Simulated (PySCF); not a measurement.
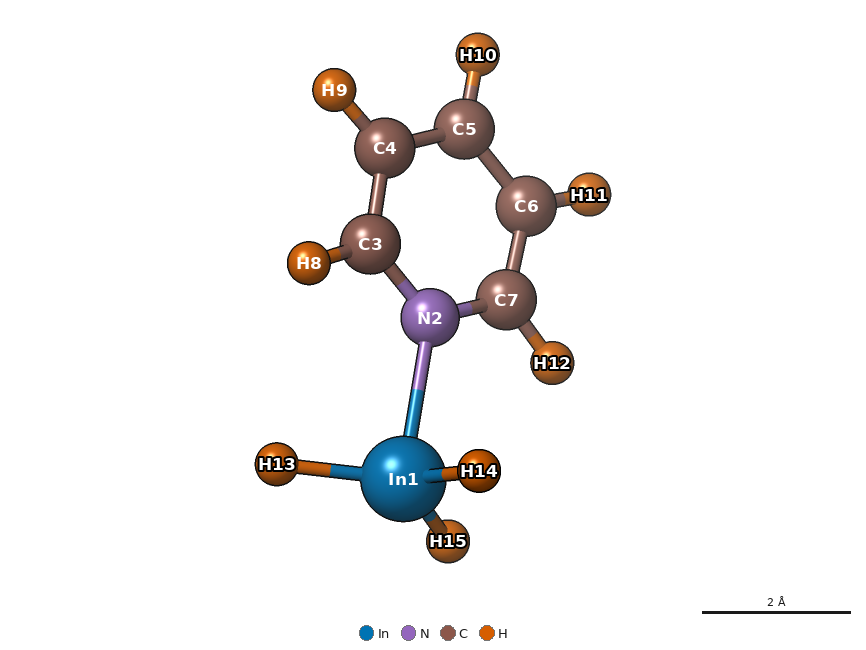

The view is orthographic, and the bar gives the scale. Computed geometry: PBE0-D3(BJ)/def2-SVP optimisation. No frequency run is at hand to confirm it as a minimum.

Give an XYZ file in the frame of the picture: x to the right, y up, z towards the viewer, origin at the mean of the atomic positions.

```xyz
15
C5H8InN
In  -0.45  -2.64   1.02
N   -0.09  -0.45   0.15
C   -0.90   0.55   0.50
C   -0.71   1.85   0.05
C    0.37   2.11  -0.79
C    1.22   1.06  -1.15
C    0.94  -0.21  -0.66
H   -1.74   0.29   1.15
H   -1.39   2.64   0.35
H    0.56   3.12  -1.16
H    2.07   1.22  -1.81
H    1.57  -1.07  -0.92
H   -2.17  -2.44   1.24
H    0.57  -2.53   2.42
H    0.15  -3.49  -0.38
```

Timing: the PBE0-D3(BJ)/def2-SVP geometry optimisation behind this (15 atoms in its input) needed 2 min (wall time) on one thread of Arm Neoverse V2, with a peak memory of 0.61 GiB. The host was shared with other jobs, which can slow a run.
